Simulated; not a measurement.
# AlB2H4N: molecular dynamics

Aim: follow the molecule's vibrations and see whether its bonds hold. The start is relaxed first. Runs: 150 steps of 0.25 fs at constant energy, with velocities drawn for 300 K; 150 steps of 0.5 fs under a Nosé-Hoover thermostat at 500 K. SMILES of the start: N[B]1[BH][AlH]1.

Method: RKS LDA/def2-SVP.

### 1 Starting point

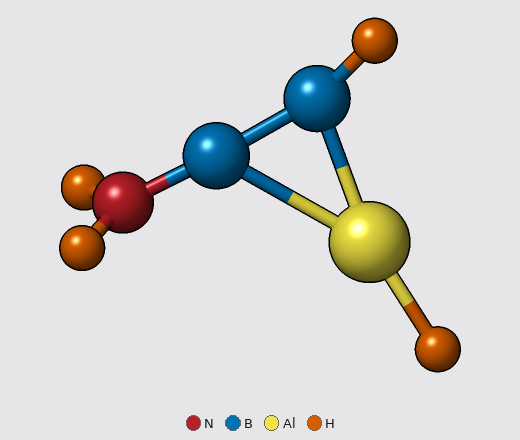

The starting structure, seen from a chosen angle (nitrogen red, boron blue, aluminium yellow, hydrogen orange).

Coordinates:

```xyz
8

N    -0.7665    1.4224   -0.4375
B     0.2888    0.5903   -0.0540
B     1.4194   -0.4080   -0.0743
Al   -0.0656   -1.6183    0.4677
H    -0.9372    1.6963   -1.3919
H    -1.3728    1.9091    0.2026
H     2.4722   -0.7267    0.3313
H    -1.0383   -2.8651    0.9560
```

### 2 Preparing the start

Input file input.yaml:

```yaml
crystal:
  periodic: [false, false, false]
  atoms:
    - { symbol: "N", position_ang: [-0.7665, 1.42235, -0.43745] }
    - { symbol: B, position_ang: [0.28876, 0.59034, -0.05401] }
    - { symbol: B, position_ang: [1.41937, -0.40803, -0.07433] }
    - { symbol: Al, position_ang: [-0.06558, -1.61827, 0.46775] }
    - { symbol: H, position_ang: [-0.93716, 1.69633, -1.39188] }
    - { symbol: H, position_ang: [-1.37279, 1.90909, 0.20263] }
    - { symbol: H, position_ang: [2.4722, -0.7267, 0.33129] }
    - { symbol: H, position_ang: [-1.03831, -2.86511, 0.956] }
basis:
  gaussian: { orbitals: def2-SVP }
hamiltonian:
  xc: lda
relax:
  f_tol: 0.02
  max_steps: 40
scf:
  lower_state_search: "off"
output:
  orbitals: {}
```

Started as:

```
dft run input.yaml --threads 1 --pin off --max-ram 2048MiB --backend cpu --events-out ev --progress --plain --runs-dir out
```

The program printed (excerpt; [...] marks lines left out):

```text
Warning: RAYON_NUM_THREADS=1 ignored (pool sized by the plan → 1); use --threads N
[...]
Functional definition: SPW92
[...]
905 factors; their error is unknown
[...]
mean field -9441.97453023 eV, -346.9861639858 hartree, gradient 1.1e-6 eV, S^2 0.000000; 0 other end points of the search recorded, 0 dependent functions left out
[...]
reference -9441.97456725 eV, -346.9861653461 hartree; 17, 17 occupied and 63, 63 virtual orbitals, 905 factors
relax step   1: F+E_penalty+E_count = -9441.97453023 eV  Δ(F+E_penalty+E_count) = +0.000e0 eV  max|allowed force component| = 9.621e-1 eV/Å  Δτ_max = 0.0000 Å  (20 SCF iters, accepted)
[...]
relax step   5: F+E_penalty+E_count = -9442.27926839 eV  Δ(F+E_penalty+E_count) = -4.190e-2 eV  max|allowed force component| = 5.165e-1 eV/Å  Δτ_max = 0.1948 Å  (19 SCF iters, accepted)
[...]
relax step   9: F+E_penalty+E_count = -9442.31973576 eV  Δ(F+E_penalty+E_count) = -2.516e-2 eV  max|allowed force component| = 3.635e-1 eV/Å  Δτ_max = 0.0425 Å  (20 SCF iters, accepted)
[...]
relax step  13: F+E_penalty+E_count = -9442.37932676 eV  Δ(F+E_penalty+E_count) = -9.903e-3 eV  max|allowed force component| = 3.297e-1 eV/Å  Δτ_max = 0.0830 Å  (20 SCF iters, accepted)
[...]
relax step  15: F+E_penalty+E_count = -9442.38456288 eV  Δ(F+E_penalty+E_count) = -6.324e-4 eV  max|allowed force component| = 3.962e-2 eV/Å  Δτ_max = 0.0272 Å  (20 SCF iters, accepted)
[...]
relax step  16: F+E_penalty+E_count = -9442.38481783 eV  Δ(F+E_penalty+E_count) = -2.549e-4 eV  max|allowed force component| = 1.604e-2 eV/Å  Δτ_max = 0.0074 Å  (22 SCF iters, accepted)
Total energy: -9442.38485338 eV, -347.0012430834 hartree
Atom 0 at    -0.822528     0.907722    -0.288427 Å, force    -0.013621     0.011289     0.005281 eV/Å
Atom 1 at     0.594845     0.697885    -0.188316 Å, force    -0.002236    -0.016038     0.004054 eV/Å
Atom 2 at     1.681359    -0.313395     0.139205 Å, force     0.000707     0.006097    -0.004775 eV/Å
Atom 3 at    -0.147757    -1.154864     0.331389 Å, force     0.007621     0.007264    -0.001547 eV/Å
Atom 4 at    -1.273386     1.006411    -1.209602 Å, force     0.005018    -0.000742     0.004955 eV/Å
Atom 5 at    -1.316662     1.477373     0.413798 Å, force     0.003769    -0.003048    -0.009574 eV/Å
Atom 6 at     2.816950    -0.694829     0.282426 Å, force    -0.000541    -0.003052     0.001802 eV/Å
Atom 7 at    -1.532831    -1.926303     0.519527 Å, force    -0.000717    -0.001770    -0.000196 eV/Å
Dipole moment:    -0.852641     0.253947    -0.097737 e Å
Checks for a lower state left out: stability, starts, cluster_reference, orbital_swaps, neighbouring_geometries, increment
```

Run time: 21 s. Hardware: 1 thread of Arm Neoverse V1, shared host; peak memory 0.11 GiB.

The steps of the relaxation:

| step | energy from step 1 (eV) | largest force component (eV/Å) |
| --- | --- | --- |
| 1 | 0.0000 | 0.9621 |
| 2 | -0.1329 | 0.4486 |
| 3 | -0.2051 | 0.2612 |
| 4 | -0.2628 | 0.1911 |
| 5 | -0.3047 | 0.5165 |
| 6 | -0.3128 | 0.4097 |
| 7 | -0.3157 | 0.3985 |
| 8 | -0.3200 | 1.0071 |
| 9 | -0.3452 | 0.3635 |
| 10 | -0.3579 | 0.1728 |
| 11 | -0.3734 | 0.1995 |
| 12 | -0.3949 | 0.3375 |
| 13 | -0.4048 | 0.3297 |
| 14 | -0.4094 | 0.0624 |
| 15 | -0.4100 | 0.0396 |
| 16 | -0.4103 | 0.0160 |

Step 1 is the start.

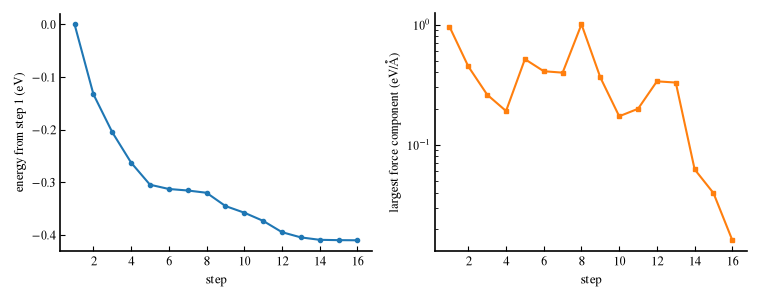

Energy and largest force along the relaxation.

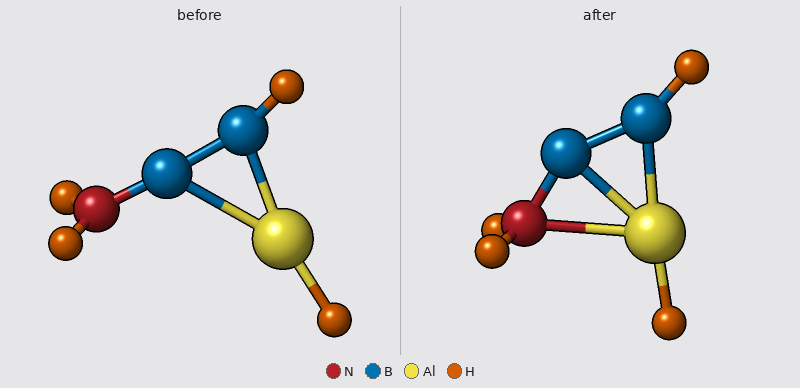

The structure before (left) and after (right), drawn at the same scale.

After: Bond lengths: N1–B2 1.436 Å, B2–B3 1.520 Å, N1–Al4 2.257 Å, B2–Al4 2.063 Å, B3–Al4 2.023 Å, N1–H5 1.030 Å, N1–H6 1.030 Å, B3–H7 1.206 Å, Al4–H8 1.597 Å. Angles (14 of 18 angles, heavy atoms first): N1–B2–B3 144.8°, N1–B2–Al4 78.1°, B3–B2–Al4 66.8°, B2–N1–Al4 63.4°, B2–B3–Al4 69.6°, N1–Al4–B2 38.5°, N1–Al4–B3 82.2°, B2–Al4–B3 43.7°, B2–N1–H5 120.5°, B2–N1–H6 120.4°, Al4–N1–H5 117.6°, Al4–N1–H6 117.5°, B2–B3–H7 155.3°, Al4–B3–H7 135.1°.

Pairs that crossed the distance rule for bonds on the way: came closer N1–Al4.

### 3 Run 1

150 steps of 0.25 fs at constant energy, with velocities drawn for 300 K, from the relaxed start. H is given a mass of 2.014 u.

Input file input.yaml:

```yaml
crystal:
  periodic: [false, false, false]
  atoms:
    - { symbol: "N", position_ang: [-0.822528, 0.907722, -0.288427] }
    - { symbol: B, position_ang: [0.594845, 0.697885, -0.188316] }
    - { symbol: B, position_ang: [1.681359, -0.313395, 0.139205] }
    - { symbol: Al, position_ang: [-0.147757, -1.154864, 0.331389] }
    - { symbol: H, position_ang: [-1.273386, 1.006411, -1.209602] }
    - { symbol: H, position_ang: [-1.316662, 1.477373, 0.413798] }
    - { symbol: H, position_ang: [2.81695, -0.694829, 0.282426] }
    - { symbol: H, position_ang: [-1.532831, -1.926303, 0.519527] }
basis:
  gaussian: { orbitals: def2-SVP }
hamiltonian:
  xc: lda
md:
  timestep: 0.25
  n_steps: 150
  ensemble: nve
  temperature: 300.0
  initial_velocities: maxwell_boltzmann
  seed: 929588
  masses: [{ species: H, mass: 2.014 }]
scf:
  lower_state_search: "off"
```

Started as:

```
dft run input.yaml --threads 1 --pin off --max-ram 2048MiB --backend cpu --events-out ev --progress --plain --runs-dir out
```

The program printed (excerpt; [...] marks lines left out):

```text
Warning: RAYON_NUM_THREADS=1 ignored (pool sized by the plan → 1); use --threads N
[...]
Functional definition: SPW92
[...]
905 factors; their error is unknown
[...]
mean field -9442.38482134 eV, -347.0012419059 hartree, gradient 5.4e-6 eV, S^2 0.000000; 0 other end points of the search recorded, 0 dependent functions left out
[...]
reference -9442.38485639 eV, -347.0012431939 hartree; 17, 17 occupied and 63, 63 virtual orbitals, 905 factors
md step     0: t =     0.00 fs  T =   300.0 K  F+E_penalty+E_count = -9442.38482134 eV  E_kin = 0.232668 eV  conserved = -9442.15215334 eV  (17 SCF iters)
[...]
md step    18: t =     4.50 fs  T =   133.3 K  F+E_penalty+E_count = -9442.25525607 eV  E_kin = 0.103386 eV  conserved = -9442.15186959 eV  (14 SCF iters)
[...]
md step    36: t =     9.00 fs  T =   173.0 K  F+E_penalty+E_count = -9442.28618036 eV  E_kin = 0.134208 eV  conserved = -9442.15197250 eV  (22 SCF iters)
[...]
md step    54: t =    13.50 fs  T =   129.8 K  F+E_penalty+E_count = -9442.25263447 eV  E_kin = 0.100657 eV  conserved = -9442.15197794 eV  (23 SCF iters)
[...]
md step    72: t =    18.00 fs  T =   167.8 K  F+E_penalty+E_count = -9442.28218011 eV  E_kin = 0.130127 eV  conserved = -9442.15205311 eV  (23 SCF iters)
md step    73: t =    18.25 fs  T =   163.0 K  F+E_penalty+E_count = -9442.27845463 eV  E_kin = 0.126400 eV  conserved = -9442.15205439 eV  (23 SCF iters)
md step    74: t =    18.50 fs  T =   156.8 K  F+E_penalty+E_count = -9442.27363022 eV  E_kin = 0.121580 eV  conserved = -9442.15205042 eV  (23 SCF iters)
```

### 4 The log goes on: dynamics from the start

Output, continued (excerpt; [...] marks lines left out):

```text
md step    75: t =    18.75 fs  T =   149.2 K  F+E_penalty+E_count = -9442.26777893 eV  E_kin = 0.115738 eV  conserved = -9442.15204088 eV  (23 SCF iters)
[...]
md step    94: t =    23.50 fs  T =   151.3 K  F+E_penalty+E_count = -9442.26936910 eV  E_kin = 0.117352 eV  conserved = -9442.15201669 eV  (23 SCF iters)
[...]
md step   113: t =    28.25 fs  T =    70.1 K  F+E_penalty+E_count = -9442.20629637 eV  E_kin = 0.054400 eV  conserved = -9442.15189661 eV  (22 SCF iters)
[...]
md step   132: t =    33.00 fs  T =   206.2 K  F+E_penalty+E_count = -9442.31203707 eV  E_kin = 0.159916 eV  conserved = -9442.15212144 eV  (23 SCF iters)
[...]
md step   149: t =    37.25 fs  T =    74.4 K  F+E_penalty+E_count = -9442.20950157 eV  E_kin = 0.057674 eV  conserved = -9442.15182759 eV  (13 SCF iters)
[...]
Total energy: -9442.21281171 eV, -346.9949206687 hartree
Atom 0 at    -0.810120     0.850497    -0.268436 Å, force    -1.476915     0.811489    -0.938133 eV/Å
Atom 1 at     0.606709     0.705046    -0.220442 Å, force     1.072038    -0.624049     0.190272 eV/Å
Atom 2 at     1.689234    -0.315426     0.194678 Å, force    -2.482220     1.153882    -0.617617 eV/Å
Atom 3 at    -0.158681    -1.135156     0.279275 Å, force     0.013162    -0.126493     0.298692 eV/Å
Atom 4 at    -1.312523     1.031844    -1.191801 Å, force     0.638195    -0.298881     1.034558 eV/Å
Atom 5 at    -1.292036     1.405447     0.465944 Å, force     0.114445    -0.149255    -0.141240 eV/Å
Atom 6 at     2.753248    -0.663537     0.335896 Å, force     2.131239    -0.700062     0.313103 eV/Å
Atom 7 at    -1.500505    -1.804679     0.829936 Å, force    -0.009945    -0.066632    -0.139634 eV/Å
Dipole moment:    -0.866658     0.279883    -0.132834 e Å
Checks for a lower state left out: stability, starts, cluster_reference, orbital_swaps, neighbouring_geometries, increment
```

It took 2.5 min on 1 thread of Arm Neoverse V1, shared host; peak memory 0.25 GiB.

### 5 What the atoms did

One step in 11; energies are changes from step 0:

| time (fs) | T (K) | potential energy change (meV/atom) | total energy change (meV/atom) |
| --- | --- | --- | --- |
| 0.0 | 300 | 0.0 | 0.00 |
| 2.8 | 149 | 14.7 | 0.04 |
| 5.5 | 184 | 11.3 | 0.02 |
| 8.2 | 208 | 8.9 | 0.01 |
| 11.0 | 99 | 19.5 | 0.03 |
| 13.8 | 136 | 16.0 | 0.02 |
| 16.5 | 172 | 12.4 | 0.02 |
| 19.2 | 131 | 16.4 | 0.02 |
| 22.0 | 91 | 20.3 | 0.03 |
| 24.8 | 187 | 10.9 | 0.01 |
| 27.5 | 107 | 18.7 | 0.02 |
| 30.2 | 64 | 22.9 | 0.04 |
| 33.0 | 206 | 9.1 | 0.00 |
| 35.8 | 112 | 18.2 | 0.03 |
| 37.5 | 79 | 21.5 | 0.04 |

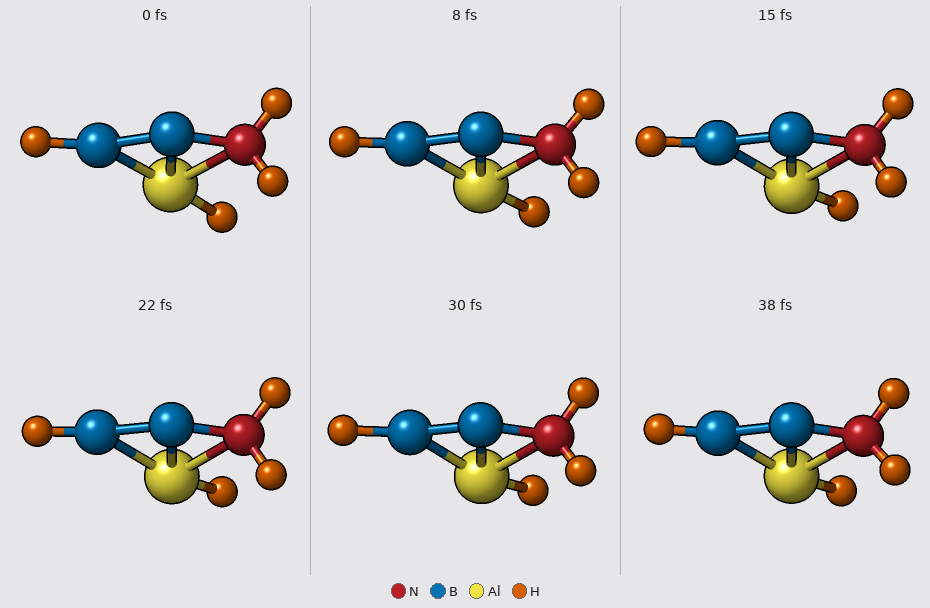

The system at six times, viewed from a free direction. Sticks join atoms within a bonding distance in each frame.

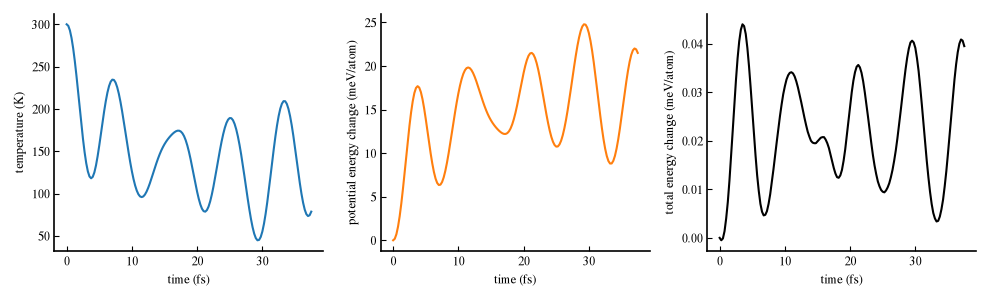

Traces against time; each panel has its own scale.

### 6 Snapshots as a file

Extended XYZ, with forces in eV/Å:

```xyz
8
time_fs=4.8 T=144 dE=0.1211
N    -0.831    0.903   -0.284    0.924   -0.191    0.964
B     0.608    0.694   -0.190   -0.213   -0.115    0.046
B     1.713   -0.313    0.158   -2.686    0.918   -0.363
Al   -0.154   -1.154    0.317   -0.116   -0.046    0.153
H    -1.282    0.985   -1.177   -0.395    0.026   -1.123
H    -1.344    1.492    0.388    0.142   -0.043    0.196
H     2.784   -0.665    0.260    2.001   -0.702    0.231
H    -1.569   -1.910    0.601    0.343    0.153   -0.104
8
time_fs=9.5 T=148 dE=0.1179
N    -0.829    0.896   -0.270   -0.272   -0.021   -1.441
B     0.616    0.690   -0.191   -0.821    0.330   -0.081
B     1.706   -0.300    0.171    0.949   -0.556   -0.001
Al   -0.161   -1.154    0.304   -0.094    0.037    0.283
H    -1.314    0.965   -1.225    0.812   -0.099    1.282
H    -1.356    1.502    0.381    0.250   -0.128    0.142
H     2.905   -0.691    0.257   -1.165    0.325   -0.025
H    -1.572   -1.879    0.671    0.341    0.112   -0.157
8
time_fs=14.0 T=141 dE=0.1234
N    -0.828    0.889   -0.272    0.360   -0.004    0.380
B     0.610    0.690   -0.193   -0.356    0.125   -0.042
B     1.708   -0.295    0.183    1.149   -0.603   -0.060
Al   -0.167   -1.153    0.294    0.344    0.195    0.276
H    -1.284    0.939   -1.181   -0.139    0.072   -0.477
H    -1.343    1.498    0.389    0.226   -0.179    0.050
H     2.934   -0.693    0.254   -1.586    0.465   -0.027
H    -1.543   -1.840    0.723    0.003   -0.071   -0.100
8
time_fs=18.8 T=149 dE=0.1170
N    -0.822    0.881   -0.269    0.279   -0.178    0.371
B     0.599    0.692   -0.196    0.943   -0.480    0.154
B     1.727   -0.298    0.193   -2.355    0.753   -0.443
Al   -0.172   -1.150    0.285    0.830    0.271    0.246
H    -1.264    0.918   -1.179   -0.394    0.188   -0.652
H    -1.310    1.480    0.405   -0.137    0.088    0.195
H     2.829   -0.656    0.250    1.166   -0.417    0.141
H    -1.513   -1.806    0.767   -0.333   -0.224   -0.012
8
time_fs=23.5 T=151 dE=0.1155
N    -0.813    0.871   -0.263   -0.868    0.090   -1.332
B     0.604    0.686   -0.197    0.542   -0.063   -0.026
B     1.707   -0.290    0.195   -1.224    0.207   -0.284
Al   -0.170   -1.146    0.279    0.515    0.104    0.366
H    -1.276    0.917   -1.226    0.476    0.197    1.395
H    -1.288    1.466    0.436   -0.102   -0.069   -0.170
H     2.819   -0.654    0.260    0.826   -0.309    0.138
H    -1.514   -1.794    0.809   -0.166   -0.156   -0.087
8
time_fs=28.0 T=82 dE=0.1696
N    -0.813    0.863   -0.271    0.386    0.157    1.097
B     0.617    0.680   -0.198   -1.044    0.912   -0.457
B     1.668   -0.280    0.193    2.664   -1.437    0.268
Al   -0.165   -1.141    0.275   -0.186   -0.150    0.492
H    -1.258    0.936   -1.171   -0.550    0.264   -0.851
H    -1.277    1.447    0.451   -0.018   -0.165   -0.303
H     2.882   -0.681    0.282   -1.450    0.425   -0.015
H    -1.530   -1.798    0.840    0.198   -0.007   -0.231
8
time_fs=32.8 T=200 dE=0.0774
N    -0.811    0.856   -0.269   -0.072    0.015   -0.296
B     0.614    0.689   -0.207   -0.270    0.371   -0.242
B     1.669   -0.293    0.194    1.149   -0.567    0.017
Al   -0.161   -1.137    0.275   -0.355   -0.274    0.494
H    -1.281    0.982   -1.173   -0.058    0.045   -0.123
H    -1.272    1.417    0.446   -0.318    0.281    0.374
H     2.826   -0.673    0.305   -0.357    0.079    0.044
H    -1.529   -1.803    0.848    0.280    0.049   -0.267
8
time_fs=37.5 T=79 dE=0.1720
N    -0.810    0.851   -0.268   -1.477    0.811   -0.938
B     0.607    0.705   -0.220    1.072   -0.624    0.190
B     1.689   -0.315    0.195   -2.482    1.154   -0.618
Al   -0.159   -1.135    0.279    0.013   -0.127    0.299
H    -1.312    1.032   -1.192    0.638   -0.299    1.035
H    -1.292    1.405    0.466    0.114   -0.149   -0.141
H     2.753   -0.663    0.336    2.131   -0.700    0.313
H    -1.500   -1.805    0.830   -0.010   -0.067   -0.140
```

On run 1: The temperature starts at 300 K and averages 126 K in the second half, where it ranges from 45 to 209 K; a mean near half the start is what vibrations about a minimum give, since they share energy equally between motion and strain. The total energy strays from its start by at most 0.04 meV/atom, 0.3 % of the mean kinetic energy, which is good for a step of 0.25 fs. No bond forms or breaks.

### 7 Run 2

150 steps of 0.5 fs under a Nosé-Hoover thermostat at 500 K, starting from the last frame of an earlier run, with new velocities.

Input file input.yaml:

```yaml
crystal:
  periodic: [false, false, false]
  atoms:
    - { symbol: "N", position_ang: [-0.81012, 0.850497, -0.268436] }
    - { symbol: B, position_ang: [0.606709, 0.705046, -0.220442] }
    - { symbol: B, position_ang: [1.689234, -0.315426, 0.194678] }
    - { symbol: Al, position_ang: [-0.158681, -1.135156, 0.279275] }
    - { symbol: H, position_ang: [-1.312523, 1.031844, -1.191801] }
    - { symbol: H, position_ang: [-1.292036, 1.405447, 0.465944] }
    - { symbol: H, position_ang: [2.753248, -0.663537, 0.335896] }
    - { symbol: H, position_ang: [-1.500505, -1.804679, 0.829936] }
basis:
  gaussian: { orbitals: def2-SVP }
hamiltonian:
  xc: lda
md:
  timestep: 0.5
  n_steps: 150
  ensemble: nvt_nose_hoover
  temperature: 500.0
  initial_velocities: maxwell_boltzmann
  seed: 639275
scf:
  lower_state_search: "off"
```

Started as:

```
dft run input.yaml --threads 1 --pin off --max-ram 2048MiB --backend cpu --events-out ev --progress --plain --runs-dir out
```

The program printed (excerpt; [...] marks lines left out):

```text
Warning: RAYON_NUM_THREADS=1 ignored (pool sized by the plan → 1); use --threads N
[...]
Functional definition: SPW92
[...]
905 factors; their error is unknown
[...]
mean field -9442.21277497 eV, -346.9949193184 hartree, gradient 1.9e-6 eV, S^2 0.000000; 0 other end points of the search recorded, 0 dependent functions left out
[...]
reference -9442.21281043 eV, -346.9949206217 hartree; 17, 17 occupied and 63, 63 virtual orbitals, 905 factors
md step     0: t =     0.00 fs  T =   500.0 K  F+E_penalty+E_count = -9442.21277497 eV  E_kin = 0.387780 eV  conserved = -9441.82499497 eV  (19 SCF iters)
[...]
md step    18: t =     9.00 fs  T =   373.0 K  F+E_penalty+E_count = -9442.11491983 eV  E_kin = 0.289294 eV  conserved = -9441.82573114 eV  (23 SCF iters)
[...]
md step    36: t =    18.00 fs  T =   232.9 K  F+E_penalty+E_count = -9442.00320137 eV  E_kin = 0.180664 eV  conserved = -9441.82392115 eV  (23 SCF iters)
[...]
md step    54: t =    27.00 fs  T =   456.1 K  F+E_penalty+E_count = -9442.17399574 eV  E_kin = 0.353744 eV  conserved = -9441.82554215 eV  (22 SCF iters)
[...]
md step    72: t =    36.00 fs  T =   239.5 K  F+E_penalty+E_count = -9442.00092906 eV  E_kin = 0.185740 eV  conserved = -9441.82453515 eV  (24 SCF iters)
md step    73: t =    36.50 fs  T =   193.1 K  F+E_penalty+E_count = -9441.96397001 eV  E_kin = 0.149796 eV  conserved = -9441.82369706 eV  (24 SCF iters)
md step    74: t =    37.00 fs  T =   174.1 K  F+E_penalty+E_count = -9441.94865801 eV  E_kin = 0.135036 eV  conserved = -9441.82330039 eV  (24 SCF iters)
```

### 8 The log goes on: dynamics from the last frame of an earlier run

Output, continued (excerpt; [...] marks lines left out):

```text
md step    75: t =    37.50 fs  T =   190.1 K  F+E_penalty+E_count = -9441.96110727 eV  E_kin = 0.147442 eV  conserved = -9441.82350295 eV  (23 SCF iters)
[...]
md step    94: t =    47.00 fs  T =   473.6 K  F+E_penalty+E_count = -9442.17567811 eV  E_kin = 0.367343 eV  conserved = -9441.82549590 eV  (22 SCF iters)
[...]
md step   113: t =    56.50 fs  T =   212.1 K  F+E_penalty+E_count = -9441.96203776 eV  E_kin = 0.164466 eV  conserved = -9441.82361003 eV  (22 SCF iters)
[...]
md step   132: t =    66.00 fs  T =   530.0 K  F+E_penalty+E_count = -9442.19876464 eV  E_kin = 0.411068 eV  conserved = -9441.82537102 eV  (22 SCF iters)
[...]
md step   149: t =    74.50 fs  T =   390.8 K  F+E_penalty+E_count = -9442.07733595 eV  E_kin = 0.303083 eV  conserved = -9441.82438670 eV  (22 SCF iters)
[...]
Total energy: -9442.02812039 eV, -346.9881333877 hartree
Atom 0 at    -0.833361     0.992381    -0.338758 Å, force     0.497399    -0.513933    -2.264137 eV/Å
Atom 1 at     0.545323     0.724560    -0.091676 Å, force     0.174086    -0.386712    -0.150474 eV/Å
Atom 2 at     1.650057    -0.332039     0.083913 Å, force    -2.261241     1.462862    -0.620688 eV/Å
Atom 3 at    -0.098442    -1.216233     0.319428 Å, force    -0.287386     0.182817     0.187317 eV/Å
Atom 4 at    -1.160795     1.045615    -1.360372 Å, force     0.357506     0.154983     1.609573 eV/Å
Atom 5 at    -1.418103     1.523377     0.289560 Å, force    -0.495758     0.327608     0.523337 eV/Å
Atom 6 at     2.569613    -0.759448     0.554905 Å, force     2.469393    -0.885993     0.711012 eV/Å
Atom 7 at    -1.553565    -1.672943     0.665232 Å, force    -0.454000    -0.341633     0.004060 eV/Å
Dipole moment:    -0.784790     0.174398    -0.132985 e Å
Checks for a lower state left out: stability, starts, cluster_reference, orbital_swaps, neighbouring_geometries, increment
```

It took 2.6 min on 1 thread of Arm Neoverse V1, shared host; peak memory 0.25 GiB.

[end of part 1 of 2]
